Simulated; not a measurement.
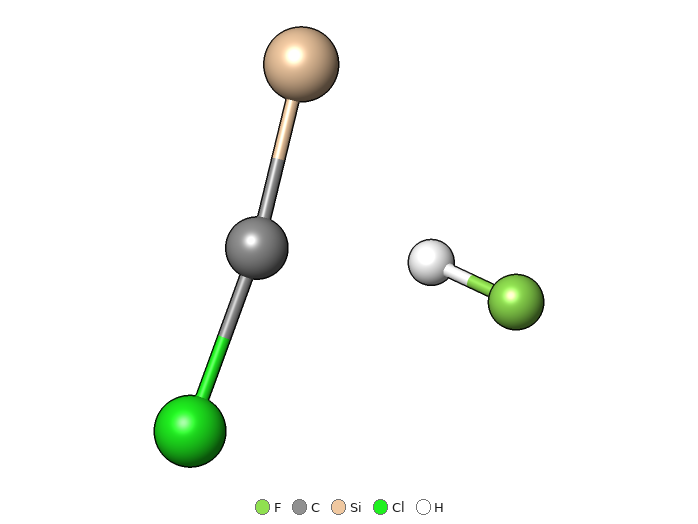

A ball-and-stick model of a molecule. Every bond is drawn as one stick, whatever its order.

Charge −1, singlet. Computed geometry: PBE-D4/def2-SVPD optimisation. No frequency run is at hand to confirm it as a minimum.

Question: Which formula does it have?

Answer: CHClFSi(-), 5 atoms: 1 carbon, 1 hydrogen, 1 chlorine, 1 fluorine and 1 silicon. Judged by distances it falls into 2 fragments: HF, CClSi.

Question: How many bonds of each kind are drawn?

Answer: 1 C–Cl, 1 C–Si, 1 F–H. Sticks follow a distance rule.

Question: Which point group does it belong to?

Answer: Cs.

The calculation behind this (5 atoms in its input) took 19 s (wall time) on 2 threads of Arm Neoverse V2. The host was shared with other jobs. The program was a development build.
